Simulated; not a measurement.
## A CdBr2/MgI2 heterostructure: alignment and tunnelling

Wanted: offsets, T(E) and decay with thickness for CdBr2/MgI2. The lead is CdBr2 1T layers and the layer set into it MgI2 1T layers, on a common net of side 4.0 Å (+0.0 % and -3.9 % against typed lattice constants near PBE's). Layer spacings come from each crystal relaxed along the normal on that net, and the joins take the mean spacing. The first steps treat the bulk crystals alone.

Calculated with an electronic-structure code; PBE+D3(BJ) DFT, plane waves, PAW files, in the first sound run; inputs show where later runs differ.

### 1. The structure

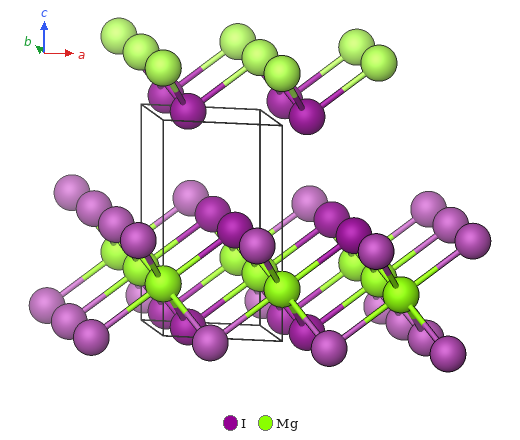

The starting structure, seen slightly off an axis (iodine purple, magnesium green). 2×2×1 cells are drawn. Some periodic images of atoms are drawn too.

### 2. Relaxing along the normal, strain -0.0385, crystal MgI2 1T layers

The crystal is held to the common net and relaxed along the normal.

input.yaml

```yaml
crystal:
  lattice:
    - [4.0, 0.0, 0.0]
    - [-2.0, 3.4641016151, 0.0]
    - [0.0, 0.0, 6.88]
  atoms:
    - { symbol: I, position: [0.3333333333, 0.6666666667, 0.0] }
    - { symbol: Mg, position: [0.0, 0.0, 0.2412790698] }
    - { symbol: I, position: [0.6666666667, 0.3333333333, 0.4825581395] }
kpoints:
  mp_grid: { grid: [8, 8, 4] }
scf:
  occupations: { method: fixed }
  max_iter: 120
hamiltonian:
  xc: pbe
  dispersion: d3bj
output: {}
relax:
  f_tol: 0.01
  max_steps: 40
  cell: { fix: [a, b, angles] }
```

The run is started by

```
$ dft run input.yaml --threads 4 --pin off --max-ram 8192MiB --backend cpu --events-out ev --progress --plain --runs-dir out
```

Numbers of over 12 decimals in the logs are rounded to 6 here.

The program printed:

```text
Engine: dft, x86_64-unknown-linux-gnu
Pseudopotentials: kind: paw
Pseudopotential: I, paw, valence charge 17, recommended cutoff 420 eV (normal), I.paw
Pseudopotential: Mg, paw, valence charge 10, recommended cutoff 420 eV (normal), Mg.paw
Functional definition: PBE
  parameter kappa = 0.804
  parameter beta = 0.066725
  exchange = pbe_x(kappa = kappa, mu = beta*pi^2/3)
  correlation = pbe_c(beta = beta)
Crystal: 3 atoms, lattice volume = 95.332 Å³
Basis set: ecut = 420 eV, 1883 PW (Γ), exchange–correlation on 54×54×96 points (8 copies of the dense FFT grid, shifted against one another)
Bands: 27, of which v1, the nominal top of the filled ones, is band 22 counted from 1 (21 counted from 0)
Symmetry: 12 space group operations
Space group: P-3m1 (ITA 164), of the structure as read, at distance tolerance 4.6e-5 Å
k-points: 35 of 256
Non-local potential: I, projectors of the file, l = 0: 2, l = 1: 2, l = 2: 2, l = 3: 2
Non-local potential: Mg, projectors of the file, l = 0: 3, l = 1: 2, l = 2: 1
PAW form: soft (Blöchl's): semilocal exchange-correlation on the pseudo side does not see the compensation charge
PAW one-centre angular grid: I, 590 points (default); XC on 64 Gauss nodes
PAW one-centre angular grid: Mg, 110 points (default); XC on 64 Gauss nodes
Initial density: superposition of atomic densities (neutral atoms: chi_scale 0, normalization atom), corrected by the library's trained network
Initial wavefunctions: pseudopotential atomic-orbital guess
Functional: x = pbe(κ = 0.804, μ = 0.219515), c = pbe(β = 0.066725)
SCF iter   1: F=—  HF=-16953.653047 eV  |F-HF|=—  |Δ(HF+E_count)|=         —  Δρ=7.40e-4  dr2=5.21e-4  ethr=1.77e-3  ⟨swp⟩=5.1  Hψ=3620  notcnv=0  defer=92
preconditioner: auto → Resta (q_TF=auto, 2.398 Å⁻¹)  ε∞=3.1  [insulator: Δε(μ)=3.559 eV  Ē_g=10.489 eV  n_scr=22 (ndim 8)  ℏωp=15.2 eV  f_vac=0.085  ε∞_Penn≈3.1]
SCF iter   2: F=—  HF=-16953.652162 eV  |F-HF|=—  |Δ(HF+E_count)|=   8.85e-4  Δρ=5.28e-4  dr2=5.18e-4  ethr=1.18e-6  ⟨swp⟩=3.0  Hψ=2170  notcnv=0  defer=105
SCF iter   3: F=—  HF=-16953.652114 eV  |F-HF|=—  |Δ(HF+E_count)|=   4.87e-5  Δρ=1.89e-4  dr2=3.02e-5  ethr=1.18e-6  ⟨swp⟩=2.0  Hψ=1260  notcnv=0  defer=70
automatic band count: iteration 3 solves 26 bands in place of 27: the levels show a gap, and the empty bands left out lie too high to hold charge; the band table lists the bands solved (type scf.n_extra_bands for more)
SCF iter   4: F=—  HF=-16953.652132 eV  |F-HF|=—  |Δ(HF+E_count)|=   1.88e-5  Δρ=5.96e-5  dr2=2.42e-6  ethr=6.86e-8  ⟨swp⟩=3.0  Hψ=1571  notcnv=0  defer=67
SCF iter   5: F=—  HF=-16953.652136 eV  |F-HF|=—  |Δ(HF+E_count)|=   3.92e-6  Δρ=2.58e-5  dr2=1.18e-6  ethr=5.51e-9  ⟨swp⟩=2.0  Hψ=1505  notcnv=0  defer=69
SCF iter   6: F=-16953.652137 eV  HF=-16953.652137 eV  |F-HF|=4.51e-8  |Δ(HF+E_count)|=   1.10e-7  Δρ=6.12e-6  dr2=6.51e-8  ethr=2.27e-10  ⟨swp⟩=3.7  Hψ=3872  notcnv=0
SCF 1 converged in 6 iterations: F = -16953.652137 eV  dr2 = 6.51e-8
  greatest PAW one-centre occupation: 1.000 electrons in one spin orbital (limit 2), on the Mg atom at site 1 (counted from 0), in its partial waves of l = 0
relax step   1: F+E_penalty+E_count = -16953.65213657 eV  Δ(F+E_penalty+E_count) = +0.000e0 eV  max|allowed force component| = 3.664e-1 eV/Å  Δτ_max = 0.0000 Å  P = +2.550 GPa  Ω = 95.332 Å³  fix = [a, b, alpha, beta, gamma]  reactions: a +2.912, b +2.912 GPa  (6 SCF iters, dr2 threshold 1.00e-7 eV, accepted)
Crystal: 3 atoms, lattice volume = 94.933 Å³
Basis set: ecut = 420 eV, 1859 PW (Γ), exchange–correlation on 54×54×96 points (8 copies of the dense FFT grid, shifted against one another)
Initial density: handed on by an earlier stage of this run
Initial wavefunctions: those handed on with the density
iter 1 solved again at ethr=4.16e-5 eV; its pass at ethr=3.10e-3 eV (dr2=1.83e-2 eV) is discarded
SCF iter   1: F=—  HF=-16953.650929 eV  |F-HF|=—  |Δ(HF+E_count)|=         —  Δρ=5.40e-3  dr2=2.31e-2  ethr=4.16e-5  ⟨swp⟩=2.0  Hψ=4176  notcnv=0  defer=69
automatic band count: iteration 1 solves 26 bands in place of 27: the levels show a gap, and the empty bands left out lie too high to hold charge; the band table lists the bands solved (type scf.n_extra_bands for more)
eigensolver tolerance schedule calibrated: the retry pair's looser diagonalisation under-reported the residual by θ = 0.21 (0.11/decade); ethr = c·dr2/N_el runs at the constant in force after the calibration composes with the one it found (an armed cap, an earlier calibration), c = 8.3e-2
preconditioner: auto → Resta (q_TF=auto, 2.400 Å⁻¹)  ε∞=3.4  [insulator: Δε(μ)=3.300 eV  Ē_g=9.917 eV  n_scr=22 (ndim 8)  ℏωp=15.2 eV  f_vac=0.040  ε∞_Penn≈3.4]
SCF iter   2: F=—  HF=-16953.646453 eV  |F-HF|=—  |Δ(HF+E_count)|=   4.48e-3  Δρ=2.93e-3  dr2=5.06e-3  ethr=4.16e-5  ⟨swp⟩=2.4  Hψ=1164  notcnv=0  defer=70
SCF iter   3: F=—  HF=-16953.645621 eV  |F-HF|=—  |Δ(HF+E_count)|=   8.32e-4  Δρ=5.47e-4  dr2=3.88e-4  ethr=9.49e-6  ⟨swp⟩=2.9  Hψ=1240  notcnv=0  defer=70
SCF iter   4: F=—  HF=-16953.645633 eV  |F-HF|=—  |Δ(HF+E_count)|=   1.24e-5  Δρ=1.56e-4  dr2=2.75e-5  ethr=7.27e-7  ⟨swp⟩=2.0  Hψ=1252  notcnv=0  defer=69
SCF iter   5: F=—  HF=-16953.645645 eV  |F-HF|=—  |Δ(HF+E_count)|=   1.20e-5  Δρ=3.88e-5  dr2=1.36e-6  ethr=5.16e-8  ⟨swp⟩=2.0  Hψ=1294  notcnv=0  defer=68
SCF iter   6: F=-16953.645646 eV  HF=-16953.645646 eV  |F-HF|=1.01e-7  |Δ(HF+E_count)|=   8.54e-7  Δρ=8.77e-6  dr2=6.91e-8  ethr=5.63e-10  ⟨swp⟩=5.0  Hψ=3588  notcnv=0
SCF 2 converged in 6 iterations: F = -16953.645646 eV  dr2 = 6.91e-8
relax step   2: F+E_penalty+E_count = -16953.64564592 eV  Δ(F+E_penalty+E_count) = +6.491e-3 eV  max|allowed force component| = 3.999e-1 eV/Å  Δτ_max = 0.1271 Å  P = +0.558 GPa  Ω = 94.933 Å³  energy of the carried Pulay correction = +3.639e-5 eV  fix = [a, b, alpha, beta, gamma]  (6 SCF iters, dr2 threshold 3.00e-7 eV, rejected (line search))
Crystal: 3 atoms, lattice volume = 95.914 Å³
Basis set: ecut = 420 eV, 1919 PW (Γ), exchange–correlation on 54×54×96 points (8 copies of the dense FFT grid, shifted against one another)
iter 1 solved again at ethr=2.16e-5 eV; its pass at ethr=3.10e-3 eV (dr2=9.49e-3 eV) is discarded
SCF iter   1: F=—  HF=-16953.675066 eV  |F-HF|=—  |Δ(HF+E_count)|=         —  Δρ=3.32e-3  dr2=8.67e-3  ethr=2.16e-5  ⟨swp⟩=2.1  Hψ=4559  notcnv=0  defer=70
automatic band count: iteration 1 solves 26 bands in place of 27: the levels show a gap, and the empty bands left out lie too high to hold charge; the band table lists the bands solved (type scf.n_extra_bands for more)
preconditioner: auto → Resta (q_TF=auto, 2.396 Å⁻¹)  ε∞=3.3  [insulator: Δε(μ)=3.425 eV  Ē_g=10.026 eV  n_scr=22 (ndim 8)  ℏωp=15.2 eV  f_vac=0.074  ε∞_Penn≈3.3]
SCF iter   2: F=—  HF=-16953.673390 eV  |F-HF|=—  |Δ(HF+E_count)|=   1.68e-3  Δρ=1.80e-3  dr2=1.82e-3  ethr=1.97e-5  ⟨swp⟩=2.1  Hψ=1137  notcnv=0  defer=70
SCF iter   3: F=—  HF=-16953.673118 eV  |F-HF|=—  |Δ(HF+E_count)|=   2.73e-4  Δρ=2.95e-4  dr2=1.19e-4  ethr=4.14e-6  ⟨swp⟩=2.1  Hψ=1216  notcnv=0  defer=70
SCF iter   4: F=—  HF=-16953.673132 eV  |F-HF|=—  |Δ(HF+E_count)|=   1.42e-5  Δρ=9.07e-5  dr2=1.10e-5  ethr=2.70e-7  ⟨swp⟩=2.0  Hψ=1190  notcnv=0  defer=66
SCF iter   5: F=—  HF=-16953.673138 eV  |F-HF|=—  |Δ(HF+E_count)|=   5.94e-6  Δρ=2.24e-5  dr2=6.93e-7  ethr=2.49e-8  ⟨swp⟩=2.1  Hψ=1230  notcnv=0  defer=61
SCF iter   6: F=—  HF=-16953.673138 eV  |F-HF|=—  |Δ(HF+E_count)|=   7.12e-8  Δρ=5.02e-6  dr2=1.91e-8  ethr=1.58e-9  ⟨swp⟩=2.0  Hψ=1540  notcnv=0  defer=61
SCF iter   7: F=—  HF=-16953.673138 eV  |F-HF|=—  |Δ(HF+E_count)|=   4.49e-8  Δρ=1.34e-6  dr2=1.77e-9  ethr=4.33e-11  ⟨swp⟩=2.0  Hψ=1680  notcnv=0  defer=61
SCF iter   8: F=—  HF=-16953.673138 eV  |F-HF|=—  |Δ(HF+E_count)|=   3.85e-9  Δρ=5.29e-7  dr2=2.73e-10  ethr=4.03e-12  ⟨swp⟩=2.0  Hψ=1680  notcnv=0  defer=61
SCF iter   9: F=-16953.673138 eV  HF=-16953.673138 eV  |F-HF|=4.00e-11  |Δ(HF+E_count)|=  7.53e-10  Δρ=1.31e-7  dr2=1.60e-11  ethr=1.00e-12  ⟨swp⟩=4.8  Hψ=4321  notcnv=0
SCF 3 converged in 9 iterations: F = -16953.673138 eV  dr2 = 1.60e-11
relax step   3: F+E_penalty+E_count = -16953.67313769 eV  Δ(F+E_penalty+E_count) = -2.100e-2 eV  max|allowed force component| = 1.154e-2 eV/Å  Δτ_max = 0.0506 Å  P = +1.386 GPa  Ω = 95.914 Å³  energy of the carried Pulay correction = -5.279e-5 eV  fix = [a, b, alpha, beta, gamma]  reactions: a +2.065, b +2.065 GPa  (9 SCF iters, accepted)
[...]
relax step   4: F+E_penalty+E_count = -16953.67320384 eV  Δ(F+E_penalty+E_count) = -6.615e-5 eV  max|allowed force component| = 1.364e-3 eV/Å  Δτ_max = 0.0041 Å  P = +1.388 GPa  Ω = 96.092 Å³  energy of the carried Pulay correction = -6.888e-5 eV  fix = [a, b, alpha, beta, gamma]  reactions: a +2.069, b +2.069 GPa  (5 SCF iters, dr2 threshold 8.33e-9 eV, accepted)
Initial wavefunctions: pseudopotential atomic-orbital guess (no wavefunctions were taken with the density)
iter 1 solved again at ethr=5.33e-7 eV; its pass at ethr=3.10e-3 eV (dr2=2.35e-4 eV) is discarded
SCF iter   1: F=—  HF=-16953.670630 eV  |F-HF|=—  |Δ(HF+E_count)|=         —  Δρ=3.22e-4  dr2=2.29e-6  ethr=5.33e-7  ⟨swp⟩=3.0  Hψ=5872  notcnv=0  defer=105
preconditioner: auto → Resta (q_TF=auto, 2.395 Å⁻¹)  ε∞=3.1  [insulator: Δε(μ)=3.441 eV  Ē_g=10.372 eV  n_scr=22 (ndim 8)  ℏωp=15.2 eV  f_vac=0.074  ε∞_Penn≈3.1]
SCF iter   2: F=—  HF=-16953.672581 eV  |F-HF|=—  |Δ(HF+E_count)|=   1.95e-3  Δρ=1.63e-4  dr2=5.38e-7  ethr=5.21e-9  ⟨swp⟩=2.1  Hψ=1338  notcnv=0  defer=104
SCF iter   3: F=—  HF=-16953.673266 eV  |F-HF|=—  |Δ(HF+E_count)|=   6.85e-4  Δρ=1.47e-5  dr2=1.19e-8  ethr=1.22e-9  ⟨swp⟩=2.0  Hψ=1192  notcnv=0  defer=105
SCF iter   4: F=—  HF=-16953.673271 eV  |F-HF|=—  |Δ(HF+E_count)|=   5.42e-6  Δρ=1.21e-6  dr2=1.58e-9  ethr=2.71e-11  ⟨swp⟩=2.0  Hψ=1680  notcnv=0  defer=105
SCF iter   5: F=—  HF=-16953.673271 eV  |F-HF|=—  |Δ(HF+E_count)|=   1.50e-8  Δρ=3.79e-7  dr2=3.25e-10  ethr=3.59e-12  ⟨swp⟩=2.0  Hψ=1157  notcnv=0  defer=105
SCF iter   6: F=-16953.673271 eV  HF=-16953.673271 eV  |F-HF|=4.00e-11  |Δ(HF+E_count)|=  4.22e-10  Δρ=1.01e-7  dr2=1.27e-11  ethr=1.00e-12  ⟨swp⟩=5.0  Hψ=4368  notcnv=0
SCF 5 converged in 6 iterations: F = -16953.673271 eV  dr2 = 1.27e-11
relax step   5: F+E_penalty+E_count = -16953.67327101 eV  Δ(F+E_penalty+E_count) = -6.717e-5 eV  max|allowed force component| = 1.355e-3 eV/Å  Δτ_max = 0.0000 Å  P = +1.387 GPa  Ω = 96.092 Å³  fix = [a, b, alpha, beta, gamma]  reactions: a +2.069, b +2.069 GPa  stress off target by 2.45e-2 GPa on what of the cell is left free  SCF on the basis re-selected at this cell (its energy is not comparable with the rows above)  (6 SCF iters)
basis re-selected at this cell: Δ(F+E_penalty+E_count) = -6.717e-5 eV, ΔP = -0.000 GPa vs the last step (what re-selecting the basis moved, of the pressure what is left beyond the Pulay correction that the steps carried, after the strain that the cell walked since its last selection, with what the two solves' SCF thresholds leave and, on support functions, any second-order correction that the steps lacked; it is no m [...]
SCF converged after 6 iterations
Free energy (F): -16953.673271 eV
Harris-Foulkes:  -16953.673271 eV  (|F-HF|=4.00e-11)
Internal energy: -16953.673271 eV  (E = F + TS)
E sigma→0 (E₀):  -16953.673271 eV
Fermi energy:    5.829612 eV
--- Per-component energies (eV) ---
  E_band       = -1092.295099
  E_kinetic    = 455.457860
  E_local      = -5641.218792  (includes V_loc(G=0)·N_el)
  E_nonlocal   = -85.583018
  E_hartree    = 2669.110311
  E_xc         = -286.040097
  E_vxc        = -295.881025  (∫ρ·V_xc dr)
  E_paw        = -9926.080275  (= ΣΔE_a)
  E_vpaw       = -863.290763  (= ΣTr[D̂ρ^β])
  E_aug_tail   = -0.000038  (compensation charges beyond the density's cutoff)
  E_ewald      = -4138.324802
  E_disp       = -0.994419  (pairwise vdW)
  E_smearing   = -0.000000  (= −TS)
  E_closure    = -0.000000  (closes the sum)
  Σ components = -16953.673271   (vs F -16953.673271, Δ=0.00e0)
--- Forces (eV/Å), atoms counted from 1 ---
  atom   1  I      0.00000000     0.00000000     0.00135457
  atom   2  Mg     0.00000000     0.00000000     0.00000000
  atom   3  I     -0.00000000    -0.00000000    -0.00135457
  max |Σ_I F_I| component: 1.16e-18 eV/Å
--- Stress (GPa, compression-positive) ---
        2.068684      -0.000000      -0.000000
        0.000000       2.068684       0.000000
       -0.000000       0.000000       0.024507
  P = ⅓ Tr σ = 1.3873 GPa (13.873 kbar)
--- Relaxed structure (4 steps of the walk, 3 accepted, 1 SCFs on fresh bases) ---
  F+E_penalty+E_count = -16953.67327101 eV   max|allowed force component| = 1.355e-3 eV/Å   (the final SCF, on the basis selected at the relaxed cell)
  cell:  # Å, volume = 96.0916 Å³
    - [4.000000, 0, 0]
    - [-2.000000, 3.464102, 0]
    - [0, 0, 6.934817]
  atoms:
    - { symbol: I, position: [0.333333, 0.666667, -0.00675908] }
    - { symbol: Mg, position: [0, 0, 0.241279] }
    - { symbol: I, position: [0.666667, 0.333333, 0.489317] }
```

Wall time 4.9 s (4 threads of Intel Xeon 6975P-C (Granite Rapids), shared host); peak memory 0.47 GiB; 16 s of CPU time.

Step by step:

| step | energy less that of the first step (eV) | largest force component (eV/Å) | pressure (GPa) | volume (Å³) |
| --- | --- | --- | --- | --- |
| 1 | 0.0000 | 0.3664 | 2.55 | 95.33 |
| 2 | 0.0065 | 0.3999 | 0.56 | 94.93 |
| 3 | -0.0210 | 0.0115 | 1.39 | 95.91 |
| 4 | -0.0211 | 0.0014 | 1.39 | 96.09 |
| 5* | -0.0211 | 0.0014 | 1.39 | 96.09 |

Relaxation steps marked * repeat the geometry before them on a plane-wave basis chosen anew for their cell, so energy and pressure can jump there. Relaxation step 2 was tried and not accepted.

The run keeps the 12 symmetry operations that it works with, so distortions that break them were not tested.

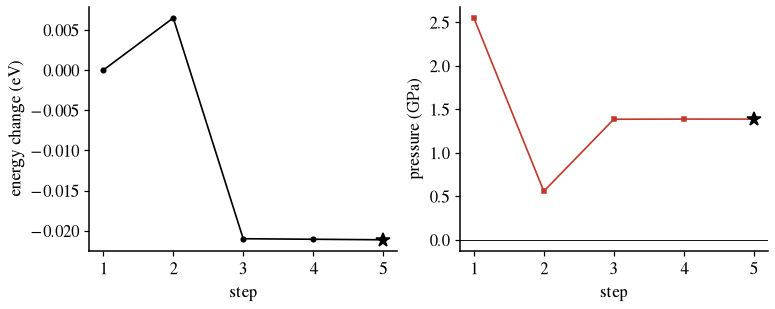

Energy and pressure along the relaxation. Stars mark steps on a basis chosen anew.

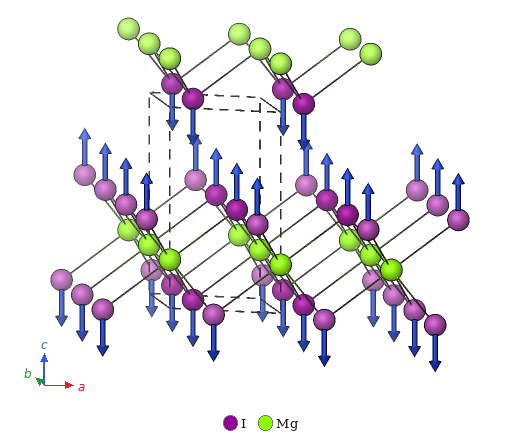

Displacements in the relaxation, exaggerated, measured against the changing cell; the longest in the cell stands for 0.05 Å. 2×2×1 cells are drawn. Some periodic images of atoms are drawn too.

```
conventional cell, symmetrised  before  after  change
                         a (Å)   4.000  4.000  -0.0 %
                         b (Å)   4.000  4.000  -0.0 %
                         c (Å)   6.880  6.935  +0.8 %
              volume (Å³/atom)   31.78  32.03  +0.8 %
```

The atoms that moved most (Å, as changes of fractional coordinates times the final cell):

```
atom     dx     dy      dz  length
  I1  0.000  0.000  -0.047   0.047
  I3  0.000  0.000   0.047   0.047
```

Final coordinates:

```xyz
3
Lattice="4.0000 0.0000 0.0000 -2.0000 3.4641 0.0000 0.0000 0.0000 6.9348" Properties=species:S:1:pos:R:3 pbc="T T T"
I     0.0000    2.3094   -0.0469
Mg    0.0000    0.0000    1.6732
I     2.0000    1.1547    3.3933
```

Numbers from this step:

| Item | Value |
| --- | --- |
| free energy | -16953.6733 eV |
| Fermi energy | 5.830 eV |
| pressure | 1.387 GPa |

The relaxation ends with a largest force component of 0.0014 eV/Å.

### 3. The bulk crystal and its band edges, strain -0.0385, crystal MgI2 1T layers

This step: PBE DFT, plane waves, PAW files.

The band edges of this cell are searched, off the mesh as well.

input.yaml

```yaml
crystal:
  lattice:
    - [4.0, 0.0, 0.0]
    - [-2.0, 3.4641016151, 0.0]
    - [0.0, 0.0, 6.9348166245]
  atoms:
    - { symbol: I, position: [0.3333333333, 0.6666666667, -0.0067590823] }
    - { symbol: Mg, position: [0.0, 0.0, 0.2412790698] }
    - { symbol: I, position: [0.6666666667, 0.3333333333, 0.4893172218] }
kpoints:
  mp_grid: { grid: [8, 8, 4] }
  band_path: { path: [VBM, CBM], npoints: 24 }
scf:
  occupations: { method: fixed }
  max_iter: 120
hamiltonian:
  xc: pbe
output:
  eigenvalues: true
checkpoint:
  write: MgI2.run
  compress: false
  write_wavefunctions: false
```

The program printed:

```text
[...]
Crystal: 3 atoms, lattice volume = 96.092 Å³
Basis set: ecut = 420 eV, 1919 PW (Γ)
Bands: 27, of which v1, the nominal top of the filled ones, is band 22 counted from 1 (21 counted from 0)
Symmetry: 12 space group operations
[...]
k-points: 35 of 256
[...]
SCF iter   1: F=—  HF=-16952.679928 eV  |F-HF|=—  |Δ(HF+E_count)|=         —  Δρ=7.77e-4  dr2=8.37e-4  ethr=1.77e-3  ⟨swp⟩=5.1  Hψ=3620  notcnv=0  defer=93
[...]
SCF iter   6: F=-16952.678862 eV  HF=-16952.678862 eV  |F-HF|=9.24e-8  |Δ(HF+E_count)|=   5.64e-7  Δρ=6.22e-6  dr2=6.48e-8  ethr=2.27e-10  ⟨swp⟩=8.7  Hψ=5023  notcnv=0
SCF 1 converged in 6 iterations: F = -16952.678862 eV  dr2 = 6.48e-8
[...]
NSCF: frozen V_eff on 34 k-points
[...]
SCF converged after 6 iterations
Free energy (F): -16952.678862 eV
[...]
Internal energy: -16952.678862 eV  (E = F + TS)
E sigma→0 (E₀):  -16952.678862 eV
Fermi energy:    5.829498 eV
[...]
--- Band table (eV; the first three rows and the last of 35) ---
  k-point 0: bands = [... 18 lower, 5.4602, 5.4804, 5.8295, 5.8295, 9.6913, 10.7831, 12.7753, 12.7753, ... 1 higher]
  k-point 1: bands = [... 18 lower, 5.5027, 5.5027, 5.7845, 5.7845, 10.3056, 10.8390, 12.6795, 12.6795, ... 1 higher]
  k-point 2: bands = [... 18 lower, 5.5676, 5.5676, 5.7170, 5.7170, 10.8374, 10.8686, 12.5997, 12.5997, ... 1 higher]
  k-point 34: bands = [... 18 lower, 3.0778, 3.4653, 4.9257, 4.9805, 10.3136, 11.1473, 11.3982, 12.9741, ... 1 higher]
```

The job ended after 4.4 s (4 threads; peak memory 0.43 GiB).

Reading the cycles: dr2 is the Hartree energy of the density residual (eV), the measure of convergence; HF is the Harris–Foulkes estimate of the energy, which meets the free energy F at convergence.

This step gave:

```yaml
free_energy: -16952.6789 eV
fermi_energy: 5.829 eV
gap_on_the_k_mesh: 3.441 eV
gap_on_path: 3.395 eV, by band count; negative where bands overlap
edge_places_on_path: 0, 0.9091 1/A along the path
```

The electronic bands at the labelled points (eV, zero at the Fermi level (highest filled level under fixed occupations); v1 is the highest filled band, c1 the lowest empty one):

```csv
point,v4,v3,v2,v1,c1,c2,c3,c4
VBM,-0.37,-0.35,0.00,0.00,3.86,4.95,6.95,6.95
CBM,-1.72,-1.28,-1.07,-0.73,3.39,4.95,5.54,5.99
```

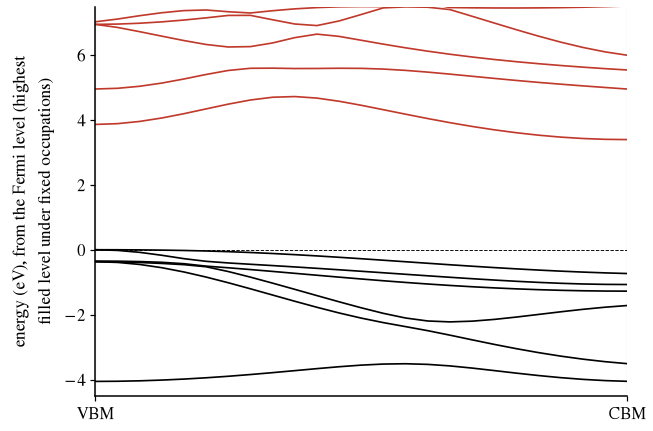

Electronic bands along the path; lines of filled and empty bands in two colours.

The searched edges give 3.39 eV, under the 3.44 eV of the mesh, which misses an edge.

(Continued in part 2 of 3.)

[Logs are printed without paths, hosts, clocks, repeated set-up lines and the standing remarks that a program may print on its own settings, such as how far it seeks lower states.]

[Hosts, paths, dates, database ids (printed as entryN), source tags and the programs' standing remarks are cut or masked in the printed files.]
